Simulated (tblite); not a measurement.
## Geometry relaxation of C7H11FSi (part 1 of 2)

- system: C7H11FSi
- method: GFN2-xTB geometry optimisation, gas phase (tblite 0.8.0)

It belongs to a series of runs on one base structure; here: constitutional isomer.

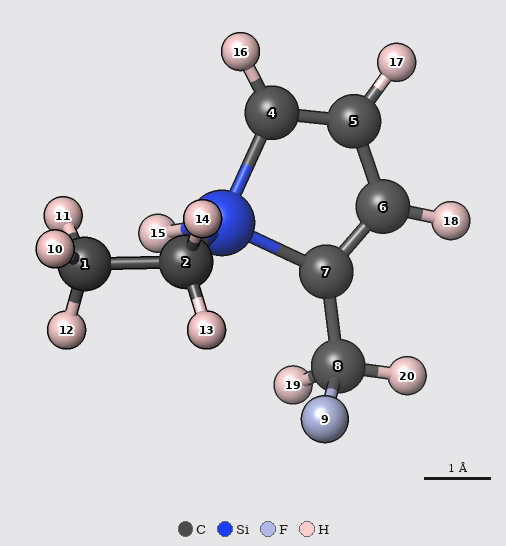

Figure 1. The starting structure (ball-and-stick view, seen at a tilt; atoms are numbered from 1 in the order of the input). Bond lengths as drawn: C–C 1.32 to 1.54 Å, C–F 1.37 Å, C–H 1.09 to 1.12 Å, C–Si 1.81 to 1.86 Å and H–Si 1.46 Å.

### Results in brief

- outcome: converged
- total energy: −734.4302 eV
- hardware: 1 CPU thread, shared host
- wall time: 2.3 s
- peak memory: 0.18 GiB

### Input
```
{"job": {"kind": "relax", "xc": "GFN2-xTB", "basis": "xTB"}, "charge": 0, "multiplicity": 1}
C      2.839300     0.534800     0.119900
C      1.454500     0.503200     0.800200
Si     0.346900    -0.383400    -0.330900
C     -0.211300    -2.036000     0.261500
C     -1.519300    -1.987100     0.401300
C     -2.161600    -0.776400     0.065300
C     -1.406500     0.227600    -0.344900
C     -1.792300     1.591000    -0.739700
F     -1.232900     2.586700     0.015200
H      3.659900     0.489900     0.839900
H      2.883800    -0.330300    -0.590000
H      2.847200     1.449900    -0.522000
H      1.203100     1.575100     1.017700
H      1.620400     0.013200     1.774600
H      0.788200    -0.423000    -1.724400
H      0.422800    -2.893100     0.491100
H     -2.069300    -2.886900     0.753600
H     -3.264000    -0.635700     0.141200
H     -1.519200     1.724800    -1.802900
H     -2.894900     1.666300    -0.629800
```

The first line tells a small driver script what to run in tblite; the rest is the geometry in Å.

Command:
```bash
OMP_NUM_THREADS=1 python <driver script> task.json out
```

### Log
```
step      E/eV     max force
  0    -733.74868    3.195
  1    -734.01523    1.185
  2    -734.07581    0.495
  3    -734.12147    0.436
  4    -734.15479    0.654
  5    -734.18338    0.619
  6    -734.20716    0.391
  7    -734.22397    0.326
  8    -734.23918    0.343
  9    -734.25305    0.307
 10    -734.26606    0.324
 11    -734.27651    0.214
 12    -734.28559    0.233
 13    -734.29538    0.235
 14    -734.30514    0.340
 15    -734.31252    0.268
 16    -734.31725    0.153
 17    -734.32077    0.128
 18    -734.32425    0.164
 19    -734.32772    0.185
 20    -734.33046    0.136
 21    -734.33259    0.096
 22    -734.33494    0.122
 23    -734.33823    0.169
 24    -734.34195    0.169
 25    -734.34516    0.130
 26    -734.34759    0.115
 27    -734.34986    0.124
 28    -734.35240    0.122
 29    -734.35461    0.105
 30    -734.35604    0.073
 31    -734.35709    0.075
 32    -734.35845    0.097
 33    -734.36036    0.127
 34    -734.36260    0.144
 35    -734.36460    0.143
 36    -734.36613    0.107
 37    -734.36727    0.108
 38    -734.36863    0.084
 39    -734.37070    0.101
 40    -734.37246    0.119
 41    -734.37415    0.105
 42    -734.37571    0.093
 43    -734.37703    0.060
 44    -734.37785    0.051
 45    -734.37830    0.049
 46    -734.37872    0.044
 47    -734.37917    0.043
 48    -734.37980    0.054
 49    -734.38033    0.063
 50    -734.38090    0.058
 51    -734.38136    0.050
 52    -734.38191    0.057
 53    -734.38255    0.066
 54    -734.38320    0.054
 55    -734.38372    0.052
 56    -734.38414    0.046
 57    -734.38457    0.058
 58    -734.38503    0.057
 59    -734.38542    0.051
 60    -734.38571    0.048
 61    -734.38599    0.043
 62    -734.38637    0.051
 63    -734.38689    0.055
 64    -734.38748    0.052
 65    -734.38803    0.052
 66    -734.38848    0.056
 67    -734.38891    0.050
 68    -734.38928    0.068
 69    -734.38982    0.057
 70    -734.39043    0.042
 71    -734.39093    0.051
 72    -734.39137    0.053
 73    -734.39189    0.054
 74    -734.39236    0.047
 75    -734.39280    0.045
 76    -734.39321    0.049
 77    -734.39360    0.049
 78    -734.39397    0.052
 79    -734.39432    0.043
 80    -734.39468    0.059
 81    -734.39513    0.051
 82    -734.39586    0.056
 83    -734.39651    0.055
 84    -734.39718    0.055
 85    -734.39755    0.039
 86    -734.39773    0.044
 87    -734.39795    0.046
 88    -734.39817    0.043
 89    -734.39875    0.032
 90    -734.39903    0.037
 91    -734.39951    0.051
 92    -734.39999    0.054
 93    -734.40061    0.060
 94    -734.40113    0.067
 95    -734.40145    0.084
 96    -734.40217    0.051
 97    -734.40313    0.053
 98    -734.40439    0.053
 99    -734.40531    0.098
100    -734.40628    0.063
101    -734.40758    0.070
102    -734.40852    0.073
103    -734.40932    0.088
104    -734.41073    0.081
105    -734.41286    0.086
106    -734.41470    0.100
107    -734.41624    0.091
108    -734.41791    0.100
109    -734.41926    0.089
110    -734.41444    0.352
111    -734.42058    0.063
112    -734.42101    0.056
113    -734.42217    0.070
114    -734.42249    0.047
115    -734.42289    0.039
116    -734.42306    0.042
117    -734.42333    0.042
118    -734.42354    0.039
119    -734.42376    0.042
120    -734.42400    0.037
121    -734.42431    0.054
122    -734.42470    0.060
123    -734.42513    0.045
124    -734.42549    0.031
125    -734.42576    0.036
126    -734.42600    0.041
127    -734.42625    0.032
128    -734.42648    0.030
129    -734.42667    0.036
130    -734.42683    0.041
131    -734.42697    0.033
132    -734.42709    0.022
133    -734.42716    0.021
134    -734.42723    0.023
135    -734.42731    0.025
136    -734.42743    0.024
137    -734.42761    0.024
138    -734.42784    0.030
139    -734.42806    0.030
140    -734.42823    0.029
141    -734.42837    0.030
142    -734.42852    0.026
143    -734.42871    0.029
144    -734.42891    0.037
145    -734.42915    0.034
146    -734.42933    0.026
147    -734.42952    0.022
148    -734.42964    0.022
149    -734.42992    0.031
150    -734.43009    0.024
151    -734.43018    0.011
152    -734.43020    0.012
153    -734.43022    0.011
154    -734.43024    0.009
```

### Trajectory as extended XYZ (Å, eV, eV/Å), 24 of the 155 frames kept, from step=0 to step=154
```
20
Properties=species:S:1:pos:R:3:forces:R:3 step=0 energy=-733.74868
C     2.8393    0.5348    0.1199   -0.4420  -0.0600  -1.2310
C     1.4545    0.5032    0.8002    2.0980   1.7120   1.6960
Si    0.3469   -0.3834   -0.3309   -0.4160  -0.1320  -1.2030
C    -0.2113   -2.0360    0.2615    1.6110  -0.8390   0.1200
C    -1.5193   -1.9871    0.4013   -1.0080  -2.3110   0.7200
C    -2.1616   -0.7764    0.0653   -2.5950   0.9930  -0.0010
C    -1.4065    0.2276   -0.3449    1.0580   0.4680   0.1430
C    -1.7923    1.5910   -0.7397   -1.4450  -0.3570  -0.5190
F    -1.2329    2.5867    0.0152    0.2120  -0.1070  -0.0870
H     3.6599    0.4899    0.8399   -0.1710   0.2390  -0.4150
H     2.8838   -0.3303   -0.5900    0.5290   0.6810   0.7680
H     2.8472    1.4499   -0.5220    0.5190  -0.7440   0.6230
H     1.2031    1.5751    1.0177   -0.1470  -1.0190  -0.0840
H     1.6204    0.0132    1.7746   -0.4870   0.1090  -0.3000
H     0.7882   -0.4230   -1.7244    0.1060  -0.0190  -0.2180
H     0.4228   -2.8931    0.4911   -0.4790   0.2080  -0.0480
H    -2.0693   -2.8869    0.7536    0.0620   0.8550  -0.2400
H    -3.2640   -0.6357    0.1412    0.7250  -0.4290   0.0350
H    -1.5192    1.7248   -1.8029    0.0180   0.3530   0.3440
H    -2.8949    1.6663   -0.6298    0.2520   0.3990  -0.1020
20
Properties=species:S:1:pos:R:3:forces:R:3 step=7 energy=-734.22397
C     2.8796    0.5550    0.1049    0.1870   0.0360   0.0660
C     1.5254    0.5278    0.8214    0.1630   0.0150  -0.1640
Si    0.3592   -0.3773   -0.3633   -0.1380  -0.0570  -0.0550
C    -0.2064   -2.0608    0.2605   -0.3250  -0.0240  -0.0050
C    -1.5409   -2.0333    0.4066    0.1180   0.1280   0.0150
C    -2.2114   -0.7813    0.0812   -0.0530  -0.0560  -0.0290
C    -1.4235    0.2217   -0.3167   -0.1230   0.1000  -0.2490
C    -1.8700    1.5701   -0.7570    0.0280   0.1180  -0.0010
F    -1.2301    2.5461   -0.0149   -0.0250   0.0850   0.1740
H     3.7188    0.5525    0.7936    0.0210   0.1210   0.1420
H     2.9905   -0.3200   -0.5382    0.1090   0.1260   0.1230
H     2.9582    1.4434   -0.5224   -0.0290  -0.1320   0.0430
H     1.1820    1.5387    1.0447    0.0850  -0.0450  -0.0910
H     1.5823    0.0137    1.7840    0.1200  -0.0460  -0.1650
H     0.8169   -0.4214   -1.7723   -0.0540   0.0190   0.1980
H     0.3833   -2.9295    0.4999   -0.0400  -0.0070  -0.0280
H    -2.1361   -2.8618    0.7596    0.0110  -0.0650   0.0220
H    -3.2873   -0.6983    0.1586   -0.0030  -0.0730   0.0310
H    -1.5457    1.7792   -1.7862   -0.1840  -0.1750  -0.0400
H    -2.9499    1.7461   -0.6470    0.1310  -0.0680   0.0130
20
Properties=species:S:1:pos:R:3:forces:R:3 step=13 energy=-734.29538
C     2.9515    0.5755    0.1271    0.0000  -0.0150  -0.0950
C     1.5746    0.5171    0.7766   -0.1550  -0.0310   0.0660
Si    0.3400   -0.3758   -0.3585   -0.1100  -0.1340  -0.1590
C    -0.2483   -2.0667    0.2526    0.0000   0.0530   0.0440
C    -1.5773   -2.0293    0.4123    0.0550  -0.0500  -0.0410
C    -2.2482   -0.7833    0.0701   -0.0050  -0.0250   0.0220
C    -1.4633    0.2164   -0.3540   -0.0040  -0.0300   0.1520
C    -1.8960    1.5825   -0.7586   -0.0780  -0.0900  -0.0110
F    -1.2460    2.5363    0.0062    0.0160  -0.0330  -0.1040
H     3.7613    0.6393    0.8458   -0.0280   0.0750   0.1750
H     3.1148   -0.3074   -0.4795    0.1480  -0.1490  -0.0130
H     3.0170    1.4332   -0.5304    0.0090   0.1280  -0.1030
H     1.2137    1.5156    1.0124    0.0800   0.0910  -0.0190
H     1.6202   -0.0151    1.7239    0.1000  -0.0790   0.0910
H     0.8192   -0.4176   -1.7514   -0.0240  -0.0140   0.0200
H     0.3360   -2.9439    0.4889   -0.0630   0.0950  -0.0390
H    -2.1676   -2.8629    0.7734    0.0270   0.0570  -0.0290
H    -3.3251   -0.7444    0.1777    0.0370   0.1620  -0.0820
H    -1.6138    1.7708   -1.8031    0.0250   0.0770   0.0530
H    -2.9681    1.7703   -0.6346   -0.0290  -0.0890   0.0720
20
Properties=species:S:1:pos:R:3:forces:R:3 step=20 energy=-734.33046
C     2.9867    0.5835    0.1281    0.0120  -0.0120   0.0120
C     1.5938    0.4938    0.7496   -0.0130   0.0130   0.0370
Si    0.3246   -0.3817   -0.3761    0.1290  -0.0150   0.0420
C    -0.2750   -2.0606    0.2512    0.0470   0.0050  -0.0160
C    -1.6027   -2.0296    0.4107    0.0000  -0.0090  -0.0220
C    -2.2680   -0.7818    0.0714   -0.0060   0.0370  -0.0300
C    -1.4770    0.2138   -0.3454    0.1190   0.0110   0.0270
C    -1.9247    1.5709   -0.7491    0.0190  -0.0030  -0.0080
F    -1.2505    2.5299   -0.0136   -0.0590   0.0350   0.0220
H     3.7338    0.7273    0.9048    0.0460   0.0590   0.0080
H     3.2448   -0.3181   -0.4208   -0.0090  -0.0480   0.0320
H     3.0496    1.4240   -0.5572   -0.0370  -0.0210  -0.0610
H     1.2614    1.5021    0.9934   -0.0660  -0.0070   0.0040
H     1.6673   -0.0412    1.6976   -0.0540  -0.0430  -0.0220
H     0.8103   -0.4270   -1.7627   -0.0370  -0.0210  -0.0380
H     0.3075   -2.9376    0.4774    0.0040   0.0010   0.0050
H    -2.1870   -2.8641    0.7722   -0.0280   0.0130  -0.0070
H    -3.3430   -0.7042    0.1539   -0.0290   0.0010   0.0140
H    -1.6607    1.7736   -1.7933   -0.0500  -0.0190  -0.0630
H    -2.9966    1.7374   -0.5953    0.0110   0.0230   0.0640
20
Properties=species:S:1:pos:R:3:forces:R:3 step=27 energy=-734.34986
C     3.0040    0.5882    0.1417   -0.0560  -0.0270   0.0230
C     1.6042    0.4806    0.7492   -0.0350  -0.0380  -0.0070
Si    0.3488   -0.3993   -0.3914    0.0250   0.1010   0.0680
C    -0.2763   -2.0650    0.2433    0.0770   0.0030  -0.0240
C    -1.6046   -2.0208    0.3944    0.0120  -0.0220   0.0040
C    -2.2485   -0.7634    0.0614   -0.0120   0.0110  -0.0080
C    -1.4412    0.2285   -0.3305    0.0250   0.0250  -0.0580
C    -1.9286    1.5708   -0.7349   -0.0240   0.0400   0.0180
F    -1.2768    2.5649   -0.0301    0.0730   0.0260  -0.0530
H     3.7363    0.8230    0.9143   -0.0330   0.0340  -0.0630
H     3.3039   -0.3418   -0.3387   -0.0200   0.0050   0.0860
H     3.0360    1.3736   -0.6103   -0.0260  -0.0300   0.0150
H     1.2467    1.4806    1.0023    0.0260  -0.0550  -0.0350
H     1.6584   -0.0728    1.6899    0.0400   0.0190  -0.0410
H     0.7779   -0.4525   -1.7968    0.0260  -0.0130   0.0090
H     0.3027   -2.9404    0.4796   -0.0090  -0.0610  -0.0020
H    -2.2054   -2.8448    0.7509   -0.0050  -0.0250   0.0090
H    -3.3223   -0.6612    0.1328   -0.0290  -0.0480   0.0380
H    -1.7248    1.7583   -1.7966    0.0210   0.0480   0.0160
H    -2.9958    1.7042   -0.5334   -0.0760   0.0060   0.0050
20
Properties=species:S:1:pos:R:3:forces:R:3 step=33 energy=-734.36036
C     3.0078    0.5874    0.1511   -0.0190   0.0110  -0.0030
C     1.6099    0.4647    0.7489   -0.0070   0.0140   0.0150
Si    0.3584   -0.4000   -0.3956   -0.1160   0.0090  -0.0160
C    -0.2672   -2.0691    0.2325   -0.0830  -0.0140   0.0220
C    -1.5967   -2.0163    0.3830   -0.0220   0.0250  -0.0250
C    -2.2388   -0.7545    0.0538    0.0170  -0.0200   0.0300
C    -1.4326    0.2421   -0.3370   -0.0700  -0.0230   0.0180
C    -1.9424    1.5859   -0.7273    0.0320  -0.0490  -0.0180
F    -1.2681    2.5923   -0.0602   -0.0200  -0.0500  -0.0050
H     3.7223    0.9093    0.9064   -0.0110   0.0200   0.0230
H     3.3468   -0.3646   -0.2488    0.0120  -0.0110  -0.0120
H     3.0178    1.3230   -0.6490   -0.0180  -0.0560  -0.0580
H     1.2455    1.4597    1.0005    0.0030   0.0270   0.0360
H     1.6724   -0.0952    1.6823    0.0000   0.0060   0.0470
H     0.7736   -0.4708   -1.8030    0.0530   0.0110  -0.0110
H     0.2916   -2.9586    0.4715    0.0320   0.0210  -0.0360
H    -2.2085   -2.8366    0.7365    0.0610   0.0150  -0.0140
H    -3.3158   -0.6629    0.1391    0.0790   0.0020  -0.0030
H    -1.7711    1.7737   -1.7956   -0.0340   0.0030   0.0130
H    -3.0099    1.7009   -0.4921    0.1120   0.0590  -0.0030
20
Properties=species:S:1:pos:R:3:forces:R:3 step=40 energy=-734.37246
C     2.9890    0.5796    0.1549    0.0130   0.0190  -0.0300
C     1.5976    0.4596    0.7649    0.0230   0.0290   0.0010
Si    0.3535   -0.3875   -0.3993    0.0100  -0.1180  -0.0160
C    -0.2597   -2.0667    0.2179   -0.0470  -0.0140  -0.0190
C    -1.5883   -2.0197    0.3717    0.0030   0.0480   0.0280
C    -2.2310   -0.7538    0.0601   -0.0210  -0.0190  -0.0310
C    -1.4354    0.2455   -0.3453   -0.0430  -0.0250  -0.0040
C    -1.9398    1.5928   -0.7289   -0.0070   0.0190   0.0300
F    -1.2337    2.5919   -0.0859    0.0800  -0.0130  -0.0060
H     3.6864    0.9908    0.8829    0.0150   0.0170  -0.0340
H     3.3635   -0.3884   -0.1680   -0.0060  -0.0430   0.0410
H     2.9723    1.2332   -0.7135   -0.0020   0.0230   0.0090
H     1.2399    1.4542    1.0262   -0.0110   0.0550  -0.0020
H     1.6717   -0.0990    1.6981   -0.0360  -0.0330   0.0180
H     0.8073   -0.4746   -1.7969    0.0050   0.0460   0.0310
H     0.3037   -2.9595    0.4363    0.0160   0.0490  -0.0250
H    -2.1933   -2.8458    0.7229    0.0300   0.0310  -0.0270
H    -3.3049   -0.6650    0.1552   -0.0140   0.0140   0.0070
H    -1.8136    1.7841   -1.8031    0.0250  -0.0530   0.0220
H    -2.9903    1.7391   -0.4532   -0.0310  -0.0330   0.0070
20
Properties=species:S:1:pos:R:3:forces:R:3 step=47 energy=-734.37917
C     2.9794    0.5770    0.1565    0.0080   0.0070   0.0010
C     1.5894    0.4638    0.7733    0.0110   0.0080  -0.0130
Si    0.3523   -0.3862   -0.3996    0.0080  -0.0180  -0.0270
C    -0.2632   -2.0660    0.2013    0.0110   0.0090  -0.0080
C    -1.5901   -2.0185    0.3661    0.0210  -0.0340  -0.0080
C    -2.2379   -0.7548    0.0583    0.0110  -0.0320   0.0230
C    -1.4400    0.2402   -0.3490   -0.0180  -0.0100   0.0270
C    -1.9351    1.5911   -0.7211    0.0120   0.0210  -0.0040
F    -1.1868    2.5758   -0.1058    0.0290   0.0220   0.0010
H     3.6738    1.0488    0.8492   -0.0070   0.0040   0.0270
H     3.3718   -0.4041   -0.1003   -0.0100  -0.0080  -0.0020
H     2.9483    1.1775   -0.7489   -0.0030  -0.0060  -0.0090
H     1.2348    1.4602    1.0352   -0.0100   0.0110  -0.0160
H     1.6558   -0.1029    1.7031    0.0040   0.0250   0.0130
H     0.8329   -0.4544   -1.7879   -0.0180   0.0360   0.0040
H     0.3154   -2.9510    0.4071   -0.0420  -0.0050   0.0060
H    -2.1877   -2.8489    0.7135   -0.0240  -0.0120   0.0030
H    -3.3103   -0.6599    0.1666    0.0030  -0.0090  -0.0100
H    -1.8310    1.7676   -1.7987    0.0040  -0.0040  -0.0310
H    -2.9769    1.7553   -0.4217    0.0100  -0.0040   0.0240
20
Properties=species:S:1:pos:R:3:forces:R:3 step=54 energy=-734.38320
C     2.9742    0.5777    0.1592   -0.0200  -0.0130   0.0030
C     1.5821    0.4752    0.7720   -0.0350  -0.0170  -0.0050
Si    0.3511   -0.3906   -0.3992    0.0220   0.0120   0.0000
C    -0.2675   -2.0759    0.1879    0.0440   0.0010   0.0050
C    -1.5930   -2.0293    0.3608    0.0120  -0.0040  -0.0160
C    -2.2395   -0.7642    0.0626   -0.0180   0.0330  -0.0030
C    -1.4411    0.2340   -0.3346    0.0430   0.0010  -0.0110
C    -1.9194    1.5893   -0.7128    0.0070  -0.0150   0.0090
F    -1.1376    2.5691   -0.1304   -0.0080  -0.0120  -0.0010
H     3.6618    1.0730    0.8431   -0.0080  -0.0080  -0.0130
H     3.3664   -0.4114   -0.0660    0.0210   0.0090   0.0050
H     2.9414    1.1469   -0.7665    0.0240   0.0090   0.0160
H     1.2223    1.4755    1.0146    0.0090  -0.0130  -0.0210
H     1.6459   -0.0756    1.7119   -0.0080   0.0310   0.0030
H     0.8304   -0.4034   -1.7911   -0.0350  -0.0200   0.0330
H     0.3027   -2.9643    0.3959    0.0280  -0.0290  -0.0110
H    -2.1915   -2.8602    0.7063   -0.0040  -0.0090   0.0010
H    -3.3110   -0.6736    0.1679   -0.0530   0.0120  -0.0010
H    -1.8322    1.7475   -1.7961   -0.0390  -0.0080   0.0170
H    -2.9509    1.7709   -0.3884    0.0170   0.0400  -0.0090
20
Properties=species:S:1:pos:R:3:forces:R:3 step=60 energy=-734.38571
C     2.9730    0.5755    0.1643    0.0170   0.0020   0.0100
C     1.5768    0.4776    0.7686    0.0090   0.0100   0.0040
Si    0.3514   -0.3978   -0.3962   -0.0010   0.0220   0.0100
C    -0.2647   -2.0865    0.1807   -0.0220   0.0030  -0.0140
C    -1.5914   -2.0353    0.3503   -0.0220   0.0010   0.0170
C    -2.2407   -0.7673    0.0625    0.0050   0.0060  -0.0050
C    -1.4389    0.2312   -0.3262    0.0050   0.0170   0.0090
C    -1.9123    1.5887   -0.7018   -0.0080   0.0030  -0.0030
F    -1.1026    2.5650   -0.1541    0.0130  -0.0100  -0.0200
H     3.6453    1.1050    0.8371    0.0090  -0.0070   0.0080
H     3.3867   -0.4133   -0.0219   -0.0150   0.0070  -0.0010
H     2.9457    1.1148   -0.7793    0.0030  -0.0040   0.0090
H     1.2149    1.4817    0.9888    0.0020   0.0110  -0.0150
H     1.6362   -0.0509    1.7211   -0.0110   0.0060   0.0000
H     0.8127   -0.3836   -1.7906    0.0030  -0.0430  -0.0220
H     0.3005   -2.9821    0.3783    0.0070   0.0220  -0.0100
H    -2.1926   -2.8650    0.6941   -0.0010  -0.0290  -0.0090
H    -3.3139   -0.6729    0.1647    0.0130  -0.0220   0.0050
H    -1.8606    1.7300   -1.7895    0.0010   0.0140   0.0020
H    -2.9308    1.7959   -0.3540   -0.0040  -0.0100   0.0250
20
Properties=species:S:1:pos:R:3:forces:R:3 step=67 energy=-734.38891
C     2.9750    0.5739    0.1801    0.0300  -0.0060  -0.0160
C     1.5693    0.4918    0.7648    0.0260   0.0320  -0.0180
Si    0.3501   -0.3989   -0.3946   -0.0150  -0.0020   0.0140
C    -0.2683   -2.0918    0.1624    0.0070  -0.0080   0.0260
C    -1.5944   -2.0458    0.3384    0.0120   0.0050  -0.0210
C    -2.2419   -0.7720    0.0660   -0.0030  -0.0350  -0.0030
C    -1.4385    0.2305   -0.3108   -0.0440  -0.0170  -0.0160
C    -1.9040    1.5909   -0.6850   -0.0050   0.0110   0.0070
F    -1.0396    2.5555   -0.2051   -0.0020   0.0070  -0.0010
H     3.6344    1.1431    0.8342   -0.0210  -0.0290   0.0120
H     3.4020   -0.4173    0.0445   -0.0180  -0.0070   0.0090
H     2.9563    1.0671   -0.7886    0.0040   0.0040   0.0070
H     1.2077    1.5044    0.9406   -0.0070   0.0200   0.0230
H     1.6096   -0.0049    1.7357   -0.0110   0.0120  -0.0240
H     0.7883   -0.4011   -1.7957    0.0350  -0.0100  -0.0310
H     0.3040   -2.9860    0.3400   -0.0080  -0.0170   0.0090
H    -2.1924   -2.8868    0.6647    0.0110   0.0410  -0.0160
H    -3.3162   -0.6866    0.1650    0.0180   0.0190   0.0070
H    -1.9107    1.7159   -1.7764   -0.0140  -0.0160   0.0100
H    -2.8957    1.8288   -0.2831    0.0050  -0.0050   0.0190
```

Hardware: one thread of Arm Neoverse N1. The machine was shared with other jobs.
